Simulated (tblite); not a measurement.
Energy and gradient calculation of CH5ClFNSi (charge +1)

The run: energy and gradient calculation of CH5ClFNSi, charge +1, multiplicity 2. Method and program: GFN1-xTB, U-SCC (tblite 0.8.0).

The geometry is that of the parent species in another charge or spin state. The geometry comes from this level: PBE0-D4/def2-TZVP.

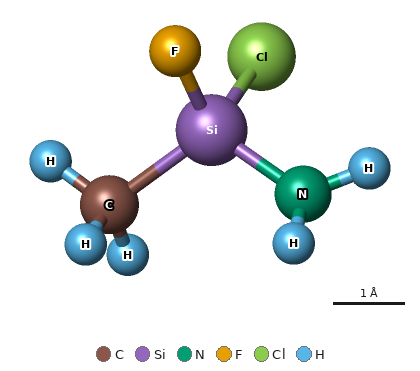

*The structure (ball-and-stick view, seen at a tilt).*

Bond lengths as drawn: Cl–Si 2.05 Å, C–H 1.09 Å, C–Si 1.84 Å, F–Si 1.60 Å, H–N 1.01 Å and N–Si 1.69 Å.

## Results in brief

| quantity | value |
| --- | --- |
| outcome | converged |
| total energy | −18.911529 hartree |
| basis functions | 40 |
| largest force | 3.073 eV/Å |
| hardware | 1 thread of Intel Xeon @ 2.70GHz, 189 GiB of memory available, shared host |
| peak memory | 0.067 GiB |

## Input file (calc.py)
```python
"""GFN1-xTB energy and gradient"""
import json
import numpy as np
from tblite.interface import Calculator
from tblite.interface import symbols_to_numbers

symbols = list(map(str, np.loadtxt("input.xyz", skiprows=2, usecols=0, dtype=str, ndmin=1)))
numbers = np.array(symbols_to_numbers(symbols))
positions = np.loadtxt("input.xyz", skiprows=2, usecols=(1, 2, 3), ndmin=2) / 0.5291772

calc = Calculator("GFN1-xTB", numbers, positions, charge=1, uhf=1)
calc.set("accuracy", 0.1)
calc.add("spin-polarization", 1.0)
result = calc.singlepoint()

print(f"Energy: {result.get('energy') * 27.211386:.8f} eV")
eps = np.atleast_2d(result.get("orbital-energies")) * 27.211386
occ = np.atleast_2d(result.get("orbital-occupations"))
filled = occ.sum(axis=0) if eps.shape[0] == 1 else occ[0]
homo = np.nonzero(filled > 0.5)[0].max()
print("  MO   occupation   energy/eV")
for i in range(max(0, homo - 4), min(eps.shape[1], homo + 5)):
    print(f"{i + 1:4d} {filled[i]:10.4f} {eps[0, i]:12.4f}")
mu = result.get("dipole") * 2.541746
print(f"Dipole moment: {np.linalg.norm(mu):.4f} D, components " + " ".join(f"{c:.4f}" for c in mu))
q = result.get("charges")
g = result.get("gradient")
print("atom     charge      dE/dx        dE/dy        dE/dz   (Eh/bohr)")
for i, s in enumerate(symbols):
    print(f"{s:<2}{i + 1:<3} {q[i]:9.4f} {g[i, 0]:12.7f} {g[i, 1]:12.7f} {g[i, 2]:12.7f}")
print(f"gradient norm {np.linalg.norm(g):.6f} Eh/bohr")
out = {k: np.asarray(result.get(k)).tolist() for k in ("energy", "gradient", "charges", "dipole", "orbital-energies", "orbital-occupations")}
out.update(symbols=symbols, positions=(positions * 0.529177210903).tolist())
json.dump(out, open("results.json", "w"))
```

## File input.xyz
```
10

C     -1.358700     0.294900     0.230200
Si     0.483700     0.279100     0.244600
N      1.119200    -0.939600    -0.741900
F      0.945600     0.164100     1.770800
Cl     1.279200     2.046600    -0.418500
H     -1.734800     0.494300    -0.774400
H     -1.739000     1.062800     0.906300
H     -1.751200    -0.670300     0.562100
H      2.067200    -0.899600    -1.077200
H      0.771800    -1.883400    -0.699100
```

Launched with:
```bash
python calc.py
```

## Output
```
------------------------------------------------------------
  cycle        total energy    energy error   density error
------------------------------------------------------------
      1     -18.67988316511  -1.8822729E+01   4.8182671E-01
      2     -18.82920595563  -1.4932279E-01   2.7483595E-01
      3     -18.84439540547  -1.5189450E-02   2.0055019E-01
      4     -18.88383408440  -3.9438679E-02   1.1555040E-01
      5     -18.90187087475  -1.8036790E-02   6.0671771E-02
      6     -18.87798040757   2.3890467E-02   1.0836982E-01
      7     -18.89830485614  -2.0324449E-02   6.4506242E-02
      8     -18.90968620173  -1.1381346E-02   2.4584436E-02
      9     -18.91149373186  -1.8075301E-03   3.7335582E-03
     10     -18.91139033189   1.0339997E-04   6.9223882E-03
     11     -18.91147469599  -8.4364099E-05   4.0394607E-03
     12     -18.91152464703  -4.9951037E-05   1.2462737E-03
     13     -18.91152829023  -3.6432035E-06   5.0107575E-04
     14     -18.91152860376  -3.1352410E-07   3.5570480E-04
     15     -18.91152897646  -3.7270446E-07   6.3017741E-05
     16     -18.91152898704  -1.0579306E-08   1.7651744E-05
     17     -18.91152898783  -7.9091578E-10   4.8305267E-06
     18     -18.91152898789  -5.9777960E-11   1.2895939E-06
------------------------------------------------------------

 total:                                   0.036 sec
Energy: -514.60891514 eV
  MO   occupation   energy/eV
  12     1.0000     -18.6749
  13     1.0000     -18.0935
  14     1.0000     -18.0093
  15     1.0000     -17.8090
  16     1.0000     -17.6107
  17     0.0000      -9.1990
  18     0.0000      -9.0133
  19     0.0000      -8.7134
  20     0.0000      -8.2391
Dipole moment: 2.8693 D, components 1.3343 -1.3297 -2.1644
atom     charge      dE/dx        dE/dy        dE/dz   (Eh/bohr)
C 1     -0.0837    0.0257430   -0.0002506    0.0022783
Si2      0.5685   -0.0277744   -0.0485428   -0.0210456
N 3     -0.3162   -0.0099224    0.0207031    0.0008217
F 4     -0.1864    0.0035390    0.0049108    0.0083574
Cl5      0.1684    0.0088856    0.0133899   -0.0040048
H 6      0.0915    0.0028240   -0.0005019    0.0005025
H 7      0.1076    0.0014371   -0.0014451   -0.0006252
H 8      0.1085   -0.0007863    0.0015154   -0.0005874
H 9      0.2716   -0.0026126    0.0044915    0.0067577
H 10     0.2703   -0.0013331    0.0057296    0.0075455
gradient norm 0.072991 Eh/bohr
```

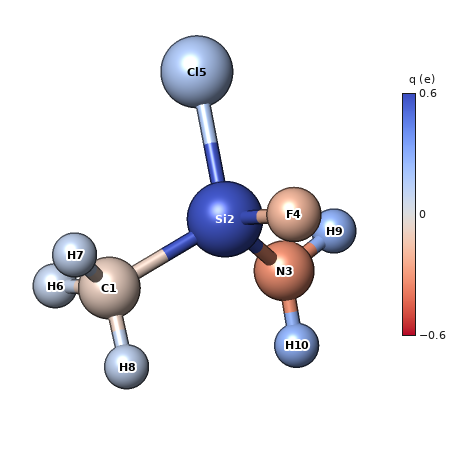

*Mulliken charges, as the colour of each atom (ball-and-stick view, seen at a tilt; atoms are numbered from 1 in the order of the input).*

By element: C −0.08, Si +0.57, N −0.32, F −0.19, Cl +0.17 and H +0.09 to +0.27 e.

The tblite run behind this (10 atoms in its input) took 0.37 s of wall time on one thread of Intel Xeon at 2.7 GHz. The machine was shared with other jobs.
